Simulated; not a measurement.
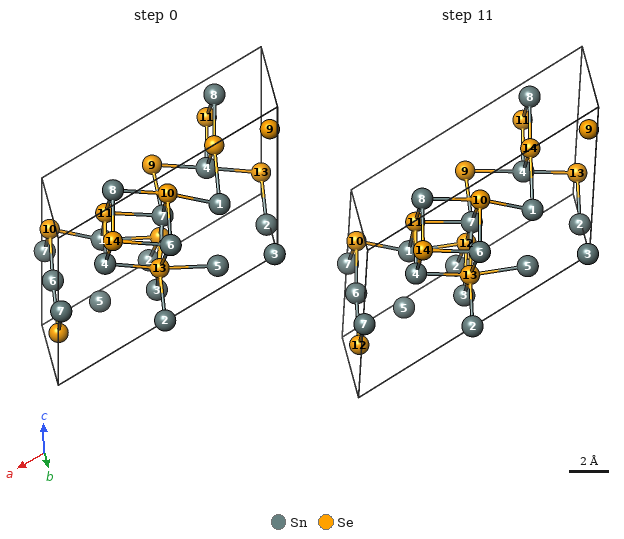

The structure of crystalline Sn4Se3 (a generated structure, set up in P1) (coarse preliminary run) before (left) and after (right) a relaxation, at one scale.

The picture is a ball-and-stick view of the larger cell on standard axes (2 times the calculation's cell), seen from a free direction.

Case: 2 of 8 Se atoms taken out at random, relaxed further on a centred mesh.

All numbers below come from an electronic-structure code, DFT PBE+D3(BJ), scalar-relativistic, plane waves, PAW. Settings: plane-wave cutoff 420 eV; k-point mesh 3 × 3 × 3; occupations gaussian; smearing width 0.1 eV; no spin polarisation; cell and atoms relaxed; force threshold 0.04 eV/Å; at most 25 steps.

Describe what moved and what it gained.

The run was cut off at its time limit before the relaxation converged, so the last structure is only a point on the way. The largest moves relative to the cell, 0.17 Å, are those of Sn4 and Sn5. Sn5 goes along +c. Largest moves by element: Sn 0.17 Å, Se 0.11 Å. The volume changes by +2.3 %, with a 13.474 → 14.345 Å (+6.5 %), b 8.232 → 8.289 Å (+0.7 %), c 8.342 → 8.353 Å (+0.1 %), β 121.1° → 125.3°. Some distances before and after: Sn4–Se9 2.889 → 3.065 Å, Sn8–Se10 2.887 → 3.049 Å, Sn1–Se11 3.247 → 3.385 Å, Sn5–Se11 3.265 → 3.396 Å. Bond angles that change, for instance: Sn2–Se13–Sn5 88.7° → 96.5°, Sn1–Se12–Sn7 88.5° → 95.6°, Se9–Sn5–Se13 165.3° → 158.4°. Within 0.06 Å the space group is C2/m at the start and C2/m at the end; at a tighter tolerance small leftover displacements or strains of the cell lower it. After 11 geometry steps the energy has fallen by 7.6 meV per atom. Largest force component: 0.23 eV/Å at the start, 0.0066 eV/Å at the end. The pressure goes from 0.52 to 0.03 GPa. The run took 4.5 min on 4 threads of Intel(R) Xeon(R) Platinum 8259CL CPU @ 2.50GHz (Skylake/Cascade Lake), with other jobs on the host, peak memory 1.6 GiB.
